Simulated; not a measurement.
System: W, space group Im-3m, 1 atom in the cell, bcc type.

```cif
data_structure
_symmetry_space_group_name_H-M 'Im-3m'
_symmetry_Int_Tables_number 229
_cell_length_a 3.1623
_cell_length_b 3.1623
_cell_length_c 3.1623
_cell_angle_alpha 90.000
_cell_angle_beta 90.000
_cell_angle_gamma 90.000
_cell_volume 31.62
loop_
_atom_site_label
_atom_site_type_symbol
_atom_site_symmetry_multiplicity
_atom_site_Wyckoff_symbol
_atom_site_fract_x
_atom_site_fract_y
_atom_site_fract_z
_atom_site_occupancy
W1 W 2 a 0.00000 0.00000 0.00000 1
```

Computed with an electronic-structure code: DFT HSE06, scalar-relativistic, plane waves, PAW, no spin polarisation, 10×10×10 k mesh, 600 eV cutoff, Gaussian smearing of 0.05 eV.

What will the density of states look like?

It is a metal. The density of states at the Fermi level is about 0.31 per eV and cell (mean within 0.25 eV). By projected weight, the states within 0.3 eV of the Fermi level are W 5d almost alone. The tallest peak in the window is at 3.7 eV; by projected weight it is W 5d almost alone.

Spin-orbit coupling is left out, which matters for W.

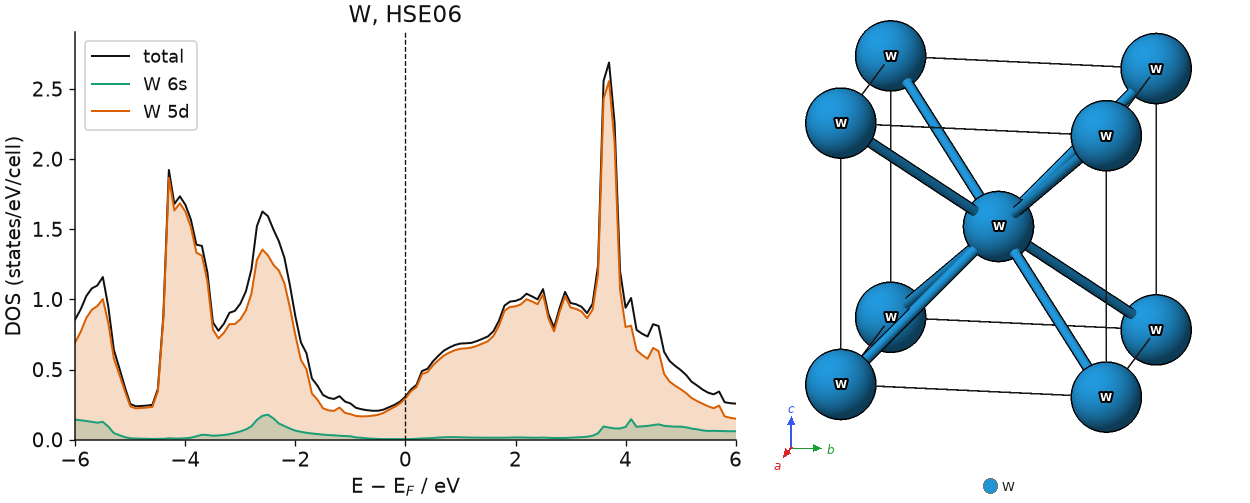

Density of states, beside the structure. Energies are counted from the Fermi level. The partial curves are projected on Löwdin-orthogonalised atomic shells.

The HSE06 single point behind this took 78 s (wall time) on 4 threads (processor not recorded). The program was a development build.
